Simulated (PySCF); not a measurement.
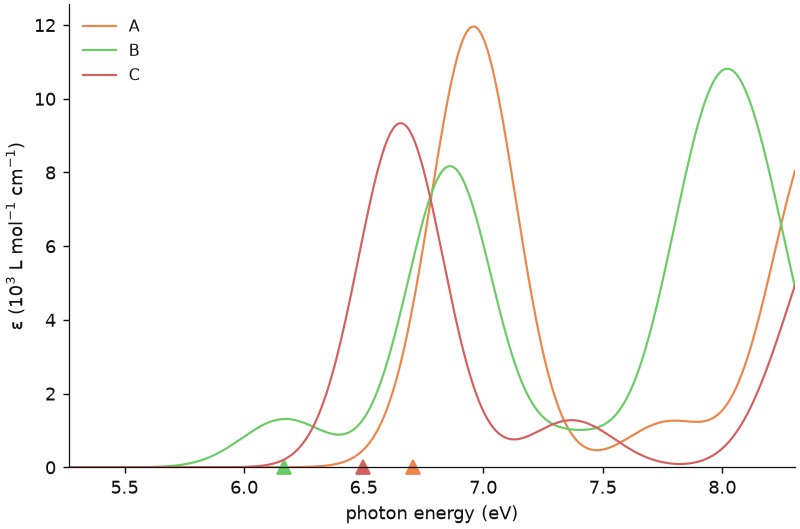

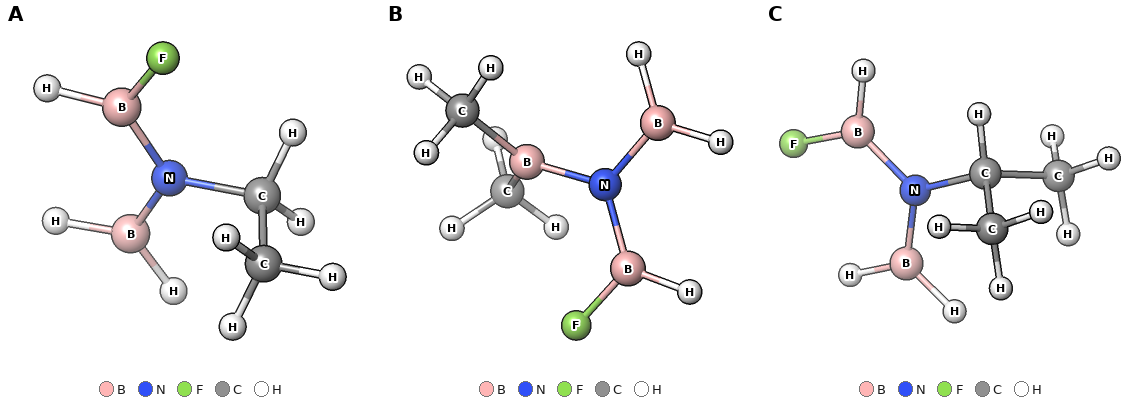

Related molecules: A is C₂H₈B₂FN, SMILES BN(BF)CC; B is C₂H₉B₃FN, SMILES BN(BF)B(C)C; C is C₃H₁₀B₂FN, SMILES BN(BF)C(C)C. Vertical TDDFT absorption, CAM-B3LYP/def2-SVPD with PySCF 2.14.0, at a GFN2-xTB geometry (no frequency check); Gaussians of 1/e half-width 0.25 eV, triangles mark S1, and the range ends where the computed states of one molecule run out.

How does the lowest singlet move?

A: 6.71 eV (f = 0.003, mainly HOMO−1 → LUMO (90 %)); B: 6.17 eV (f = 0.020, mainly HOMO → LUMO+1 (91 %)); C: 6.50 eV (f = 0.000, mainly HOMO−1 → LUMO (84 %)). From A to B it shifts 0.54 eV to the red; the leading orbital pair differs. From A to C it shifts 0.21 eV to the red.

And the brightest state of each within the range drawn?

A: S2 at 6.96 eV, f = 0.18; B: S3 at 6.86 eV, f = 0.13; C: S2 at 6.66 eV, f = 0.14.

Limits of at least one run: core orbitals are frozen in the response; one conformer of a flexible molecule; the tight-binding geometry is rougher than a DFT one and adds to the error.

Cost: 3 timed runs behind this (TDDFT CAM-B3LYP/def2-SVPD; inputs of 14 to 17 atoms) needed 71 s to 1.7 min of wall time each, on one thread of Intel Xeon at 2.5 GHz. The hosts were shared with other jobs, which can slow a run.
